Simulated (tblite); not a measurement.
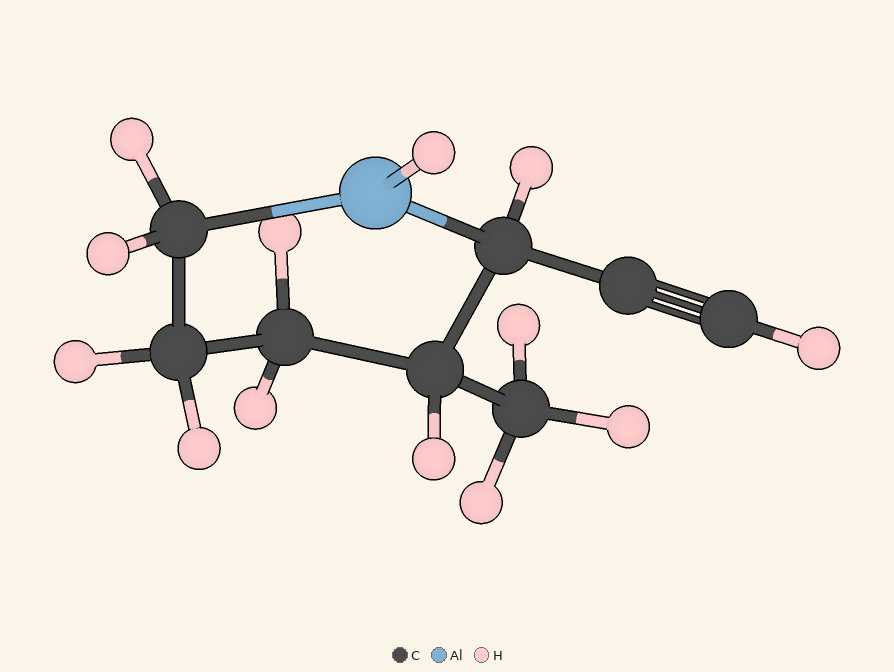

Figure made from data computed with tblite.

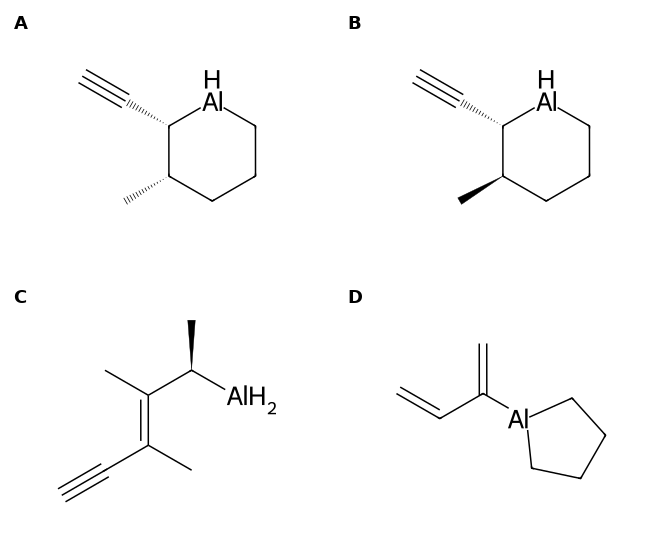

Which structural formula matches the 3D model?

Answer. B, `C#C[C@@H]1[AlH][CH2]CC[C@H]1C`.

Run times: 4 timed runs behind this (inputs of 22 atoms) needed 1.1 s of wall time each, on one thread of Arm Neoverse V1. The hosts were shared, so the times are rough.
